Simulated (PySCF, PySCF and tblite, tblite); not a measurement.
# C₅H₂ClF₃S: telling isomers apart by computed NMR, part 4 of 4

PySCF and tblite. Atoms count from 0. The steps go on from the part before.

## 23. Single-point energy, isomer D, conformer 1: r2SCAN/cc-pVDZ in methanol

Job settings and geometry (Å):

```
{"job": {"xc": "r2SCAN", "basis": "cc-pVDZ", "solvent": "methanol", "kind": "sp"}, "charge": 0, "multiplicity": 1}
F     -2.119111     0.754218    -1.007675
C     -1.685298     0.073170     0.060754
F     -2.361350    -1.081914     0.097710
F     -2.037906     0.775669     1.144922
C     -0.209313    -0.168841     0.007136
C      0.362628    -1.407357    -0.008304
S      2.069688    -1.334552    -0.073384
C      2.037195     0.383501    -0.080859
C      0.767879     0.871114    -0.035172
Cl     0.377823     2.535361    -0.028661
H     -0.151020    -2.353864     0.015957
H      2.949983     0.952810    -0.118450
```

The log of the run:

```text
coarse grid: 59376 points
cycle   1  E = -1349.2760872245  dE =  1.808e+00  |g| = 8.916e-01  |ddm| = 7.108e+00
cycle   2  E = -1349.0482110087  dE =  2.279e-01  |g| = 1.471e+00  |ddm| = 3.147e+00
cycle   3  E = -1349.4106573574  dE = -3.624e-01  |g| = 1.048e-01  |ddm| = 1.959e+00
cycle   4  E = -1349.4121698595  dE = -1.513e-03  |g| = 7.181e-02  |ddm| = 2.800e-01
cycle   5  E = -1349.4135927455  dE = -1.423e-03  |g| = 1.534e-02  |ddm| = 1.321e-01
cycle   6  E = -1349.4136460560  dE = -5.331e-05  |g| = 5.911e-03  |ddm| = 3.277e-02
cycle   7  E = -1349.4136547407  dE = -8.685e-06  |g| = 7.989e-04  |ddm| = 1.022e-02
final grid: 125088 points
cycle   8  E = -1349.4153149252  dE = -2.507e-06  |g| = 2.138e-03  |ddm| = 1.746e-02
cycle   9  E = -1349.4153142545  dE =  6.708e-07  |g| = 2.610e-03  |ddm| = 9.935e-03
cycle  10  E = -1349.4153159215  dE = -1.667e-06  |g| = 8.288e-04  |ddm| = 5.517e-03
cycle  11  E = -1349.4153161086  dE = -1.871e-07  |g| = 1.268e-04  |ddm| = 1.435e-03
cycle  12  E = -1349.4153161130  dE = -4.364e-09  |g| = 3.428e-05  |ddm| = 2.561e-04
cycle  13  E = -1349.4153161132  dE = -2.774e-10  |g| = 1.020e-05  |ddm| = 6.518e-05
converged SCF energy = -1349.4153161132
```

Wall time 31 s (1 thread of Arm Neoverse N1, shared host).

This run: HOMO -6.29 eV, LUMO -1.62 eV; dipole 3.57 D.

## 24. Averages, isomer D: properties at revPBE/pcSseg-1 in methanol

Job settings and geometry (Å):

```
{"job": {"study": "conf", "smiles": "FC(F)(F)c1cscc1Cl", "search": {"seed": 3909, "n_embed": 45, "ff_keep": 10, "window": 2.5, "nmax": 2, "temps": [250, 298.15, 350], "t_ref": 298.15, "order": 0.0005}, "level": {"nmr": {"xc": "revPBE", "basis": "pcSseg-1", "solvent": "methanol", "scf": {"aux": "def2-universal-jkfit"}}, "sp": {"xc": "r2SCAN", "basis": "cc-pVDZ", "solvent": "methanol"}, "alter": {"geometry": "GFN1-xTB"}, "change": "revPBE/pcSseg-1; solvent methanol; energies r2SCAN/cc-pVDZ; aux def2-universal-jkfit; GFN1-xTB geometries"}, "kind": "conf"}, "charge": 0, "multiplicity": 1}
F     -2.119111     0.754218    -1.007675
C     -1.685298     0.073170     0.060754
F     -2.361350    -1.081914     0.097710
F     -2.037906     0.775669     1.144922
C     -0.209313    -0.168841     0.007136
C      0.362628    -1.407357    -0.008304
S      2.069688    -1.334552    -0.073384
C      2.037195     0.383501    -0.080859
C      0.767879     0.871114    -0.035172
Cl     0.377823     2.535361    -0.028661
H     -0.151020    -2.353864     0.015957
H      2.949983     0.952810    -0.118450
```

The log of the run:

```text
conformer  sym    E(xTB)   E(DFT)   G(298.15 K)  weight  dipole/D
    1     Cs      0.000    0.000    0.000   1.0000    3.567

mean shielding (ppm) by class
class atoms           250 K   298.15 K      350 K
  0 F  0,2,3        239.213    239.213    239.213
  1 C  1             49.736     49.736     49.736
  2 C  4             50.143     50.143     50.143
  3 C  5             50.486     50.486     50.486
  4 S  6            275.386    275.386    275.386
  5 C  7             54.174     54.174     54.174
  6 C  8             53.445     53.445     53.445
  7 Cl 9            745.043    745.043    745.043
  8 H  10            23.882     23.882     23.882
  9 H  11            24.401     24.401     24.401
```

Run time: 68 s. Hardware: 1 thread of Arm Neoverse N1, shared host. This counts the runs that the step sums up.

Against the first level, at 298 K (shieldings, ppm; largest changes first):

```
     atoms  wB97X-D/pcSseg-1 in acetonitrile  revPBE/pcSseg-1 in methanol  change
       Cl9                               780                          745     -35
F0, F2, F3                             253.3                        239.2   -14.1
        C1                              56.4                         49.7    -6.7
        C5                              44.0                         50.5    +6.5
        C7                              49.0                         54.2    +5.2
        C4                              51.7                         50.1    -1.6
        S6                               277                          275      -2
       H10                             23.63                        23.88   +0.25
       H11                             24.17                        24.40   +0.23
        C8                              53.6                         53.4    -0.1
```

Weights: from B3LYP/def2-SVP in acetonitrile energies 1: 100 %; from r2SCAN/cc-pVDZ in methanol energies 1: 100 % (with a dispersion term where the level has one and the same thermal terms, so they don't follow from the SCF energies alone). Times: 85 s and 68 s.

## 25. Which isomer fits the signals?

Job settings and geometry (Å):

```
{"job": {"study": "set", "relation": "regioisomers", "members": [{"smiles": "[F:1][C:2]([F:3])([F:4])[c:5]1[cH:6][c:7]([Cl:8])[cH:9][s:10]1"}, {"smiles": "[F:1][C:2]([F:3])([F:4])[c:5]1[cH:6][cH:7][s:8][c:9]1[Cl:10]"}, {"smiles": "[F:1][C:2]([F:3])([F:4])[c:5]1[cH:6][cH:7][c:8]([Cl:9])[s:10]1"}, {"smiles": "[F:1][C:2]([F:3])([F:4])[c:5]1[cH:6][s:7][cH:8][c:9]1[Cl:10]"}, {"smiles": "[F:1][C:2]([F:3])([F:4])[c:5]1[cH:6][s:7][c:8]([Cl:9])[cH:10]1"}], "charge": 0, "search": {"seed": 3909, "n_embed": 45, "ff_keep": 10, "window": 2.5, "nmax": 2, "temps": [250, 298.15, 350], "t_ref": 298.15, "order": 0.0005}, "level": {"nmr": {"xc": "wB97X-D", "basis": "pcSseg-1", "solvent": "acetonitrile"}, "sp": {"xc": "B3LYP", "basis": "def2-SVP", "solvent": "acetonitrile"}}, "dp4": {"C": [2.0, 10], "H": [0.2, 10]}, "second_levels": [{"nmr": {"xc": "revPBE", "basis": "pcSseg-1", "solvent": "methanol", "scf": {"aux": "def2-universal-jkfit"}}, "wide": true, "sp": {"xc": "r2SCAN", "basis": "cc-pVDZ", "solvent": "methanol"}, "alter": {"geometry": "GFN1-xTB"}, "change": "revPBE/pcSseg-1; solvent methanol; energies r2SCAN/cc-pVDZ; aux def2-universal-jkfit; GFN1-xTB geometries"}], "kind": "set"}, "charge": 0, "multiplicity": 1}
F      2.422555     1.161566     0.107509
C      1.988071    -0.103845     0.161180
F      2.451925    -0.621156     1.311853
F      2.617757    -0.767896    -0.823497
C      0.505299    -0.181803     0.051452
C     -0.357153     0.863979    -0.092698
C     -1.697480     0.420773    -0.165982
Cl    -3.025220     1.487396    -0.348721
C     -1.821429    -0.933818    -0.076734
S     -0.303976    -1.705941     0.098635
H     -0.057791     1.894427    -0.143946
H     -2.721359    -1.514368    -0.105078
```

The log of the run:

```text
isomer  G rel   conformers  SMILES
A     0.820      1   FC(F)(F)c1cc(Cl)cs1
B     2.590      1   FC(F)(F)c1ccsc1Cl
C     2.701      1   FC(F)(F)c1ccc(Cl)s1
D     0.000      1   FC(F)(F)c1cscc1Cl
E     0.776      1   FC(F)(F)c1csc(Cl)c1

signals of isomer D at the second level: probabilities [0.17083, 0.0, 0.0, 0.82908, 9e-05]
```

The 5 candidates (regioisomers), with energies and dipoles from their ensembles above, at 298 K; shieldings at wB97X-D/pcSseg-1 in acetonitrile:

```
isomer               SMILES  conformers    ΔE    ΔG  μ rms (D)
     A  FC(F)(F)c1cc(Cl)cs1           1  1.23  0.82       2.21
     B    FC(F)(F)c1ccsc1Cl           1  2.62  2.59       3.65
     C  FC(F)(F)c1ccc(Cl)s1           1  3.00  2.70       2.60
     D    FC(F)(F)c1cscc1Cl           1  0.00  0.00       3.77
     E  FC(F)(F)c1csc(Cl)c1           1  1.23  0.78       1.98
```

Energies in kcal/mol.

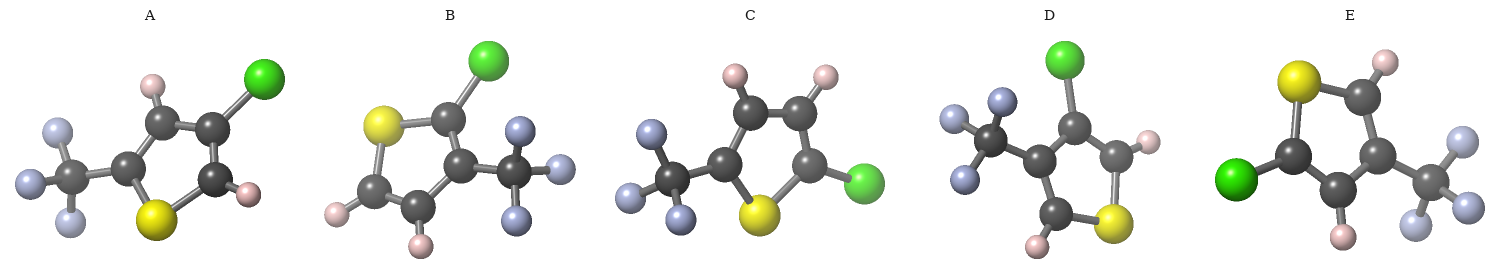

The leading conformer of each candidate.

The signals of isomer D, computed at a second level (revPBE/pcSseg-1 in methanol on GFN1-xTB geometries), stand in for a spectrum. The test takes 5 C values, 2 H values (hydrogens on carbon alone). Each candidate's shieldings are matched to them as sorted lists by a straight-line fit, or by a shift alone where signals are few or close (slope 1; a small slope inflates the errors), and the errors are weighed by Student-t tails (C: width 2.0 ppm, H: width 0.2 ppm).

```
candidate  C slope  C mean error  C largest  H slope  H mean error  H largest  P(C)  P(H)  P(all)
        A     1.00           2.0        3.9     1.00          0.24       0.24  75.4   2.7    17.1
        B     1.00           5.1       12.7     1.00          0.25       0.25   0.0   2.5     0.0
        C     1.00           5.6       14.1     1.00          0.04       0.04   0.0  32.3     0.0
        D     1.00           2.2        5.1     1.00          0.01       0.01  24.5  41.0    82.9
        E     1.00           4.5       10.4     1.00          0.08       0.08   0.0  21.5     0.0
```

Errors in ppm, probabilities in per cent.

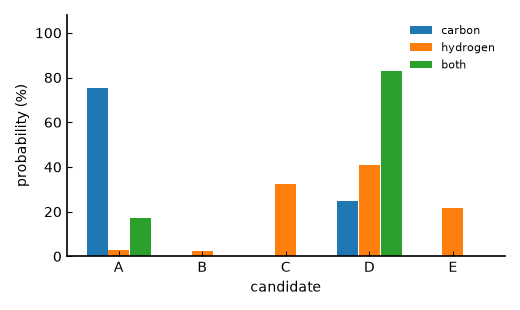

Probabilities for the signals of isomer D.

## 26. Results

What follows sums up all 4 parts.

| quantity | value |
| --- | --- |
| conformers, isomer A | 1; the first in weight is no. 1 (Cs), 100 % at 298 K |
| root-mean-square dipole, isomer A | 2.21 D |
| averaged 13C shifts, isomer A (wB97X-D/pcSseg-1 in acetonitrile) | 142.8, 142.4, 140.3, 135.8, 132.2 ppm |
| averaged 1H shifts, isomer A (wB97X-D/pcSseg-1 in acetonitrile) | 7.84, 7.81 ppm |
| conformers, isomer B | 1; the first in weight is no. 1 (Cs), 100 % at 298 K |
| root-mean-square dipole, isomer B | 3.65 D |
| averaged 13C shifts, isomer B (wB97X-D/pcSseg-1 in acetonitrile) | 153.1, 138.2, 137.4, 132.4, 131.9 ppm |
| averaged 1H shifts, isomer B (wB97X-D/pcSseg-1 in acetonitrile) | 7.55, 7.53 ppm |
| conformers, isomer C | 1; the first in weight is no. 1 (Cs), 100 % at 298 K |
| root-mean-square dipole, isomer C | 2.60 D |
| averaged 13C shifts, isomer C (wB97X-D/pcSseg-1 in acetonitrile) | 156.7, 140.5, 139.0, 135.3, 132.2 ppm |
| averaged 1H shifts, isomer C (wB97X-D/pcSseg-1 in acetonitrile) | 7.83, 7.38 ppm |
| conformers, isomer D | 1; the first in weight is no. 1 (Cs), 100 % at 298 K |
| root-mean-square dipole, isomer D | 3.77 D |
| averaged 13C shifts, isomer D (wB97X-D/pcSseg-1 in acetonitrile) | 144.0, 139.0, 136.2, 134.4, 131.6 ppm |
| averaged 1H shifts, isomer D (wB97X-D/pcSseg-1 in acetonitrile) | 8.17, 7.64 ppm |
| conformers, isomer E | 1; the first in weight is no. 1 (Cs), 100 % at 298 K |
| root-mean-square dipole, isomer E | 1.98 D |
| averaged 13C shifts, isomer E (wB97X-D/pcSseg-1 in acetonitrile) | 151.3, 141.3, 137.0, 133.8, 132.0 ppm |
| averaged 1H shifts, isomer E (wB97X-D/pcSseg-1 in acetonitrile) | 7.94, 7.58 ppm |
| lowest in free energy | isomer D |
| signals of D (revPBE/pcSseg-1 in methanol on GFN1-xTB geometries) | best fit D, 83 % |

**Reading.** The search found one conformer for isomer A in the window, so the averages are its own values. The search found one conformer for isomer B in the window, so the averages are its own values. The search found one conformer for isomer C in the window, so the averages are its own values. The search found one conformer for isomer D in the window, so the averages are its own values. The search found one conformer for isomer E in the window, so the averages are its own values. Going from wB97X-D/pcSseg-1 in acetonitrile to revPBE/pcSseg-1 in methanol moves Cl9 of isomer D most, by 35 ppm of raw shielding (the geometries differ too). The test names the right isomer, D, with 83 %. The stand-in spectrum is computed, so it shares conformers and some errors with the candidates; a measured one would test harder.
